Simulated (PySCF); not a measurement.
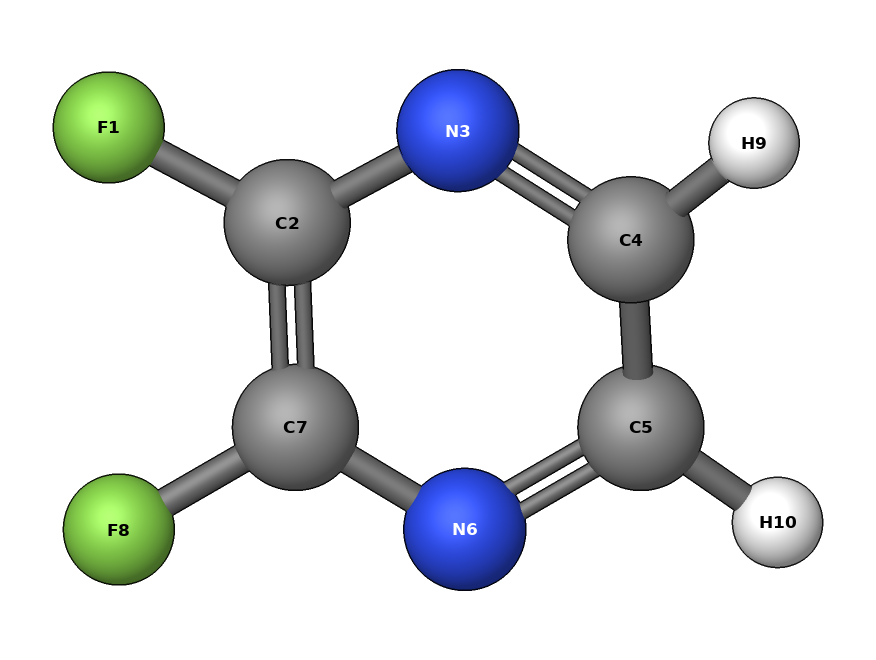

The questions are on isotropic NMR shieldings of the F atoms. Geometry: a frame of a GFN2-xTB molecular-dynamics simulation, not a minimum. Properties computed with GIAO PBE0/pcSseg-1 NMR shielding, non-relativistic, gas phase (PySCF 2.14.0).

Give the isotropic NMR shieldings of the F atoms atom by atom.

```json
{"atom": "F1", "σ (ppm)": "274.0"}
{"atom": "F8", "σ (ppm)": "265.5"}
```

The PBE0/pcSseg-1 NMR shielding run behind this (10 atoms in its input) took 33 s (wall time) on one thread (processor not recorded).
